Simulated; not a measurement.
# WS2/WS2 (multilayer of trigonal-prismatic sheets): the gap up the ladder of methods

What gap does each level of theory give for WS2/WS2 (multilayer of trigonal-prismatic sheets), and in what time?

Method: density functionals, hybrids and G0W0, plane waves, PAW.

**1. The structure**

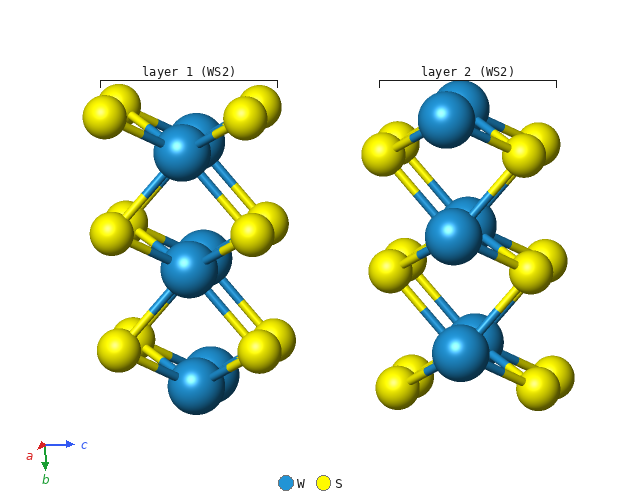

The starting structure, seen from the side, with the c axis across the page (tungsten blue, sulfur yellow). 2×3×1 cells are drawn.

The cell holds 6 atoms: 2 W and 4 S. Its edges and angles: a = 3.157 Å, b = 3.157 Å, c = 41.700 Å, α = 90.0°, β = 90.0°, γ = 120.0°. Regions: layer 1 (WS2), 3 atoms (1 W and 2 S); layer 2 (WS2), 3 atoms (1 W and 2 S). Vacuum lies along c.

The structure was relaxed with PBE-D3(BJ). At the settings of the band run the largest force is still 0.12 eV/Å. The runs that relaxed it are not among those shown. Spin-orbit coupling is left out unless a step names it. The default PAW set here is soft_2. Its files were made with PBE. The Coulomb interaction is cut off across the vacuum.

**2. PBE on the 9×9×1 mesh**

Levels along a band path and on the mesh show where this functional puts the band edges.

This step: DFT, PBE, plane waves, PAW.

Input file input.yaml:

```yaml
crystal:
  lattice:
    - [3.1568945706, 0.0, 0.0]
    - [-1.5784472853, 2.7339508952, 0.0]
    - [0.0, 0.0, 41.7]
  atoms:
    - { symbol: W, position: [0.3333333333, 0.6666666667, 0.4270641574] }
    - { symbol: S, position: [0.6666666667, 0.3333333333, 0.4648241863] }
    - { symbol: S, position: [0.6666666667, 0.3333333333, 0.3892596599] }
    - { symbol: W, position: [0.6666666667, 0.3333333333, 0.5729358426] }
    - { symbol: S, position: [0.3333333333, 0.6666666667, 0.6107403401] }
    - { symbol: S, position: [0.3333333333, 0.6666666667, 0.5351758137] }
  periodic: [true, true, false]
kpoints:
  mp_grid: { grid: [9, 9, 1] }
  band_path:
    path:
      - [0, 0, 0]
      - [0.5, 0, 0]
      - [0.3333333333333, 0.3333333333333, 0]
      - [0, 0, 0]
    npoints: 10
hamiltonian:
  xc: pbe
scf:
  occupations: { method: fermi_dirac, width: 0.02 }
  n_extra_bands: 6
output:
  eigenvalues: true
  forces: true
  stress: true
  write_density: true
  write_potential: true
  elf: true
  volumetric_format: npy
```

Command:

```console
> dft run input.yaml --threads 3 --pin off --max-ram 92160MiB --backend cuda --events-out ev --progress --plain --runs-dir out --devices 1 --max-vram 13GiB
```

Numbers of over 12 decimals in the logs are rounded to 6 here.

What it wrote:

```text
scf.n_extra_bands = 6 over 26 filled bands (N_el = 52.0): the run solves 32 bands
GPUs: using 1 of 1 available (devices: 1).
Engine: dft, x86_64-unknown-linux-gnu
Pseudopotentials: kind: paw
Pseudopotential: W, paw, valence charge 14, recommended cutoff 420 eV (normal), W.paw
Pseudopotential: S, paw, valence charge 6, recommended cutoff 420 eV (normal), S.paw
Functional definition: PBE
  parameter kappa = 0.804
  parameter beta = 0.066725
  exchange = pbe_x(kappa = kappa, mu = beta*pi^2/3)
  correlation = pbe_c(beta = beta)
device memory: the entry about to start is reckoned to put 3.0 GiB on a device that reports 50.4 GiB free (of which the cap on the GPU budget leaves the run 13.0 GiB)
GPU FFT provider: cuFFT
GPU libraries: cuBLAS 13.8.2, cuFFT 12.4.0, cuSOLVER 12.3.4
Crystal: 6 atoms, lattice volume = 359.904 Å³
Basis set: ecut = 420 eV, 6919 PW (Γ), exchange–correlation on 48×48×576 points (8 copies of the dense FFT grid, shifted against one another)
Bands: 32, of which v1, the nominal top of the filled ones, is band 26 counted from 1 (25 counted from 0)
Symmetry: 12 space group operations
Space group: P-3m1 (ITA 164), of the structure as read, at distance tolerance 7.1e-5 Å
k-points: 12 of 81
Non-local potential: W, projectors of the file, l = 0: 3, l = 1: 2, l = 2: 2, l = 3: 1
Non-local potential: S, projectors of the file, l = 0: 2, l = 1: 2, l = 2: 2
PAW form: soft (Blöchl's): semilocal exchange-correlation on the pseudo side does not see the compensation charge
PAW one-centre angular grid: W, 590 points (default); XC on 64 Gauss nodes
PAW one-centre angular grid: S, 110 points (default); XC on 64 Gauss nodes
Initial density: superposition of atomic densities (neutral atoms: chi_scale 0, normalization atom), corrected by the library's trained network
Initial wavefunctions: pseudopotential atomic-orbital guess
GPU buffer pool allocated for 165888 grid points (all kernels)
GPU transforms: local potential and band sums: pruned to the plane-wave sphere, on 24×24×288
Functional: x = pbe(κ = 0.804, μ = 0.219515), c = pbe(β = 0.066725)
SCF iter   1: F=—  HF=-24382.775047 eV  |F-HF|=—  |Δ(HF+E_count)|=         —  Δρ=3.02e-3  dr2=4.18e-2  ethr=1.77e-3  ⟨swp⟩=14.4  Hψ=2943  notcnv=0
preconditioner: auto → Resta (q_TF=auto, 1.976 Å⁻¹)  ε∞=3.0  [insulator: Δε(μ)=1.432 eV  Ē_g=8.403 eV  σ=0.020 eV  W_gap=1.00  n_scr=26 (ndim 8)  ℏωp=11.7 eV  f_vac=0.691  D(μ)=0.00/eV (n_scr^D=0)  ε∞_Penn≈3.0  vacuum switching on, ρ_ref=5.1e-3 e/Å³]
SCF iter   2: F=—  HF=-24382.784620 eV  |F-HF|=—  |Δ(HF+E_count)|=   9.57e-3  Δρ=1.83e-3  dr2=2.98e-2  ethr=8.04e-5  ⟨swp⟩=4.8  Hψ=1195  notcnv=0
SCF iter   3: F=—  HF=-24382.783520 eV  |F-HF|=—  |Δ(HF+E_count)|=   1.10e-3  Δρ=1.18e-3  dr2=2.30e-3  ethr=5.74e-5  ⟨swp⟩=3.8  Hψ=724  notcnv=0
SCF iter   4: F=—  HF=-24382.786928 eV  |F-HF|=—  |Δ(HF+E_count)|=   3.41e-3  Δρ=5.47e-4  dr2=2.49e-3  ethr=4.41e-6  ⟨swp⟩=3.4  Hψ=980  notcnv=0
SCF iter   5: F=—  HF=-24382.786895 eV  |F-HF|=—  |Δ(HF+E_count)|=   3.30e-5  Δρ=1.36e-4  dr2=1.32e-4  ethr=4.41e-6  ⟨swp⟩=2.6  Hψ=581  notcnv=0
SCF iter   6: F=—  HF=-24382.786875 eV  |F-HF|=—  |Δ(HF+E_count)|=   1.92e-5  Δρ=3.54e-5  dr2=8.08e-6  ethr=2.55e-7  ⟨swp⟩=3.3  Hψ=887  notcnv=0
SCF iter   7: F=—  HF=-24382.787293 eV  |F-HF|=—  |Δ(HF+E_count)|=   4.17e-4  Δρ=9.81e-6  dr2=1.17e-6  ethr=1.55e-8  ⟨swp⟩=3.2  Hψ=829  notcnv=0
SCF iter   8: F=—  HF=-24382.787293 eV  |F-HF|=—  |Δ(HF+E_count)|=   3.69e-8  Δρ=3.46e-6  dr2=1.09e-7  ethr=2.25e-9  ⟨swp⟩=2.9  Hψ=737  notcnv=0
SCF iter   9: F=-24382.787293 eV  HF=-24382.787293 eV  |F-HF|=1.03e-8  |Δ(HF+E_count)|=   7.54e-9  Δρ=1.18e-6  dr2=1.22e-8  ethr=1.92e-10  ⟨swp⟩=19.6  Hψ=4676  notcnv=0
SCF 1 converged in 9 iterations: F = -24382.787293 eV  dr2 = 1.22e-8
[...]
device memory: the entry about to start is reckoned to put 3.9 GiB on a device that reports 55.6 GiB free (of which the cap on the GPU budget leaves the run 13.0 GiB)
NSCF: frozen V_eff on 31 k-points
SCF converged after 9 iterations
Free energy (F): -24382.787293 eV
Harris-Foulkes:  -24382.787293 eV  (|F-HF|=1.03e-8)
Internal energy: -24382.787293 eV  (E = F + TS)
E sigma→0 (E₀):  -24382.787293 eV
Fermi energy:    -4.567513 eV
--- Per-component energies (eV) ---
  E_band       = -1244.912797
  E_kinetic    = 1333.561452
  E_local      = -192064.031038  (includes V_loc(G=0)·N_el)
  E_nonlocal   = 114.698083
  E_hartree    = 95235.835663
  E_xc         = -924.719632
  E_vxc        = -830.606549  (∫ρ·V_xc dr)
  E_paw        = -19526.292815  (= ΣΔE_a)
  E_vpaw       = -270.221937  (= ΣTr[D̂ρ^β])
  E_aug_tail   = -0.000125  (compensation charges beyond the density's cutoff)
  E_ewald      = 91448.161119
  E_smearing   = -0.000000  (= −TS)
  E_closure    = -0.000000  (closes the sum)
  Σ components = -24382.787293   (vs F -24382.787293, Δ=0.00e0)
--- Forces (eV/Å), atoms counted from 1 ---
  atom   1  W      0.00000000     0.00000000    -0.08631874
  atom   2  S      0.00000000    -0.00000000    -0.02193064
  atom   3  S      0.00000000    -0.00000000    -0.11500485
  atom   4  W      0.00000000    -0.00000000     0.08631874
  atom   5  S      0.00000000     0.00000000     0.11500485
  atom   6  S      0.00000000     0.00000000     0.02193064
  max |Σ_I F_I| component: 1.73e-17 eV/Å
--- 2D stress c σ (N/m, compression-positive) ---
        4.290123       0.000000       0.000000
        0.000000       4.290123       0.000000
        0.000000       0.000000       0.000000
  P = ½ c Tr σ = 4.2901 N/m
--- Band table (eV; the first three rows and the last of 12) ---
  k-point 0: bands = [... 22 lower, -7.2444, -7.2444, -6.0166, -5.2675, -2.7693, -2.7693, -2.7514, -2.7514, ... 2 higher]
  k-point 1: bands = [... 22 lower, -7.2044, -6.8470, -6.0625, -5.5710, -3.0850, -2.9702, -2.8928, -2.8687, ... 2 higher]
  k-point 2: bands = [... 22 lower, -7.4626, -7.0666, -6.4546, -6.3829, -3.5747, -3.1543, -3.1480, -3.0086, ... 2 higher]
  k-point 11: bands = [... 22 lower, -8.0862, -8.0862, -5.7603, -5.6402, -3.7612, -3.7612, -2.7677, -2.0928, ... 2 higher]
```

Run time: 9.2 s. Hardware: 1 × NVIDIA H100 80GB HBM3 (shared by 6 runs) with 3 threads of AMD EPYC 7R13 (Zen 3), shared host; peak memory 1 GiB; 7.3 s of CPU time.

This step gave:

- filled bands: 26
- gap: 1.353 eV
- valence top at: Γ
- conduction bottom at: k = (0.167, 0.167, 0.000)
- least direct gap: 1.879 eV
- cell height: 41.7 Å
- thickness between outer atoms: 9.236 Å
- ionisation potential (top face): 5.267 eV
- electron affinity (top face): 3.914 eV

Over mesh and path the gap is 1.353 eV, from k = Γ to k = (0.167, 0.167, 0.000). The least direct gap found is 1.879 eV, at k = (0.333, 0.333, 0.000). On the 9×9×1 mesh alone the same run gives 1.450 eV, so that mesh misses an edge of PBE: 1.450 − 1.353 = +0.097 eV.

**3. PBE+SOC on the 9×9×1 mesh**

This run has two-component orbitals with spin-orbit coupling.

This step: DFT, PBE with spin-orbit coupling, plane waves, PAW.

input.yaml, the sections that differ from step 2:

```yaml
kpoints:
  mp_grid: { grid: [9, 9, 1] }
  band_path:
    path:
      - [0.0, 0.0, 0.0]
      - [0.5, 0.0, 0.0]
      - [0.3333333333, 0.3333333333, 0.0]
      - [0.1666666667, 0.1666666667, 0.0]
    npoints: 1
scf:
  occupations: { method: fixed }
  n_extra_bands: 12
magnetization:
  noncollinear: true
  spin_orbit: true
output:
  eigenvalues: true
  forces: true
  stress: true
# crystal, hamiltonian: as in step 2
```

What it wrote:

```text
[...]
GPUs: using 1 of 1 available (devices: 1).
[...]
non-collinear run that drives no moment, with spin-orbit: no starting moment large enough to seed its density (crystal.atoms[].spin), no starting occupations that ask for one, no magnetisation constraint and no magnetic field, so the semilocal B_xc is pinned to zero
[...]
GPU FFT provider: cuFFT
GPU libraries: cuBLAS 13.8.2, cuFFT 12.4.0, cuSOLVER 12.3.4
Crystal: 6 atoms, lattice volume = 359.904 Å³
Basis set: ecut = 420 eV, 6919 PW (Γ), exchange–correlation on 48×48×576 points (8 copies of the dense FFT grid, shifted against one another)
Bands: 64, of which v1, the nominal top of the filled ones, is band 52 counted from 1 (51 counted from 0)
Symmetry: 12 space group operations + 12 with time reversal
[...]
k-points: 12 of 81
[...]
atom   2  S      0.00000000    -0.00000000    -0.02448442
  atom   3  S      0.00000000    -0.00000000    -0.11174495
  atom   4  W      0.00000000    -0.00000000     0.08605431
  atom   5  S      0.00000000     0.00000000     0.11174495
  atom   6  S      0.00000000     0.00000000     0.02448442
  max |Σ_I F_I| component: 2.78e-17 eV/Å
--- 2D stress c σ (N/m, compression-positive) ---
        4.185335       0.000000       0.000000
        0.000000       4.185335       0.000000
        0.000000       0.000000       0.000000
  P = ½ c Tr σ = 4.1853 N/m
--- Band table (eV; the first three rows and the last of 12) ---
  k-point 0: bands = [... 48 lower, -5.9816, -5.9816, -5.2472, -5.2472, -2.8461, -2.8461, -2.8409, -2.8409, ... 8 higher]
  k-point 1: bands = [... 48 lower, -6.0363, -6.0363, -5.5536, -5.5536, -3.1560, -3.1560, -3.0673, -3.0673, ... 8 higher]
  k-point 2: bands = [... 48 lower, -6.4328, -6.4328, -6.3618, -6.3618, -3.6166, -3.6166, -3.2667, -3.2667, ... 8 higher]
  k-point 11: bands = [... 48 lower, -5.9099, -5.9099, -5.4747, -5.4747, -3.8061, -3.8061, -3.7669, -3.7669, ... 8 higher]
[key lines of the parts left out:]
SCF converged after 9 iterations
Magnetization: |M| = 0.0000 μB,  M = (+0.0000, +0.0000, +0.0000) μB
Free energy (F): -24431.999653 eV
Fermi energy:    -5.247236 eV
```

The job ended after 16 s (1 × NVIDIA H100 80GB HBM3 (shared by 6 runs) with 3 threads; peak memory 1.1 GiB).

Numbers from this step:

| Property | Result |
| --- | --- |
| gap | 1.290 eV |
| valence top at | Γ |
| conduction bottom at | k = (0.167, 0.167, 0.000) |
| least direct gap | 1.669 eV |
| cell height | 41.7 Å |
| thickness between outer atoms | 9.236 Å |
| ionisation potential (top face) | 5.247 eV |
| electron affinity (top face) | 3.957 eV |

Over mesh and listed points the gap is 1.290 eV, from k = Γ to k = (0.167, 0.167, 0.000). The least direct gap found is 1.669 eV, at k = (0.333, 0.333, 0.000). On the 9×9×1 mesh alone the same run gives 1.385 eV, so that mesh misses an edge of PBE+SOC: 1.385 − 1.290 = +0.095 eV. PBE+SOC against PBE: 1.290 − 1.353 = −0.063 eV, with the same mesh, set of files (read in its fully relativistic form for the spin-orbit run) and cutoff, and both edges at the same k points. The spin-orbit run sees mesh and listed points alone, so its gap is an upper bound: the coupling can move an edge off these points, and the change over the zone, its sign included where it is small, is not known.

**4. HSE06 on the 9×9×1 mesh**

HSE06 mixes in a quarter of exact exchange at short range.

This step: DFT, HSE06, plane waves, PAW.

Edit input.yaml of step 3 so:

```diff
@@ -23,12 +23,7 @@
 hamiltonian:
-  xc: pbe
+  xc: hse06
 scf:
   occupations: { method: fixed }
-  n_extra_bands: 12
-magnetization:
-  noncollinear: true
-  spin_orbit: true
+  n_extra_bands: 6
 output:
   eigenvalues: true
-  forces: true
-  stress: true
```

What it wrote:

```text
[...]
GPUs: using 1 of 1 available (devices: 1).
[...]
davidson cushion auto → on  (no smearing: the cushion is to keep the highest requested band from converging to the state above it; pin scf.eigensolver.cushion to override)
[...]
GPU FFT provider: cuFFT
GPU libraries: cuBLAS 13.8.2, cuFFT 12.4.0, cuSOLVER 12.3.4
Crystal: 6 atoms, lattice volume = 359.904 Å³
Basis set: ecut = 420 eV, 6919 PW (Γ)
[...]
k-point 0: bands = [... 22 lower, -7.8692, -7.8692, -6.4776, -5.6698, -2.4562, -2.4562, -2.4252, -2.4252, ... 2 higher]
  k-point 1: bands = [... 22 lower, -7.8762, -7.5168, -6.5436, -6.0085, -2.8317, -2.7017, -2.6074, -2.5695, ... 2 higher]
  k-point 2: bands = [... 22 lower, -8.2030, -7.7780, -6.9893, -6.9101, -3.3698, -2.9170, -2.9149, -2.7609, ... 2 higher]
  k-point 11: bands = [... 22 lower, -8.9229, -8.9229, -6.1682, -6.0392, -3.6698, -3.6698, -2.4311, -1.6824, ... 2 higher]
  the weakly bound empty levels are not read free of the cell's end (exact_exchange)
[key lines of the parts left out:]
Free energy (F): -24386.874115 eV
Fermi energy:    -5.669806 eV
```

The job ended after 48 s (1 × NVIDIA H100 80GB HBM3 (shared by 6 runs) with 3 threads; peak memory 1.9 GiB).

Numbers from this step:

```yaml
gap: 1.921 eV
valence_top_at: Γ
conduction_bottom_at: k = (0.167, 0.167, 0.000)
least_direct_gap: 2.369 eV
ionisation_potential_top_face: 5.670 eV
electron_affinity_top_face: 3.748 eV
exact_exchange_fraction: 0.25
```

Over mesh and listed points the gap is 1.921 eV, from k = Γ to k = (0.167, 0.167, 0.000). The least direct gap found is 2.369 eV, at k = (0.333, 0.333, 0.000). On the 9×9×1 mesh alone the same run gives 2.000 eV, so that mesh misses an edge of HSE06: 2.000 − 1.921 = +0.079 eV. HSE06 against PBE: 1.921 − 1.353 = +0.568 eV, with the same mesh, files and cutoff, and both edges at the same k points.

(Continued in part 2 of 2.)

[Paths, hosts, dates, memory and timing lines, banners, echoed tables and standing remarks are left out of the program output.]

[Logs are printed without paths, hosts, clocks, repeated set-up lines and the standing remarks that a program may print on its own settings, such as how far it seeks lower states.]

[Runs of the session that timed out or met a known fault of the program may be left out.]

[Cells called generated may have been cut or substituted from an entry of the Crystallography Open Database or the Materials Project.]

[Hosts, paths, dates, database ids (printed as entryN), source tags and the programs' standing remarks are cut or masked in the printed files.]
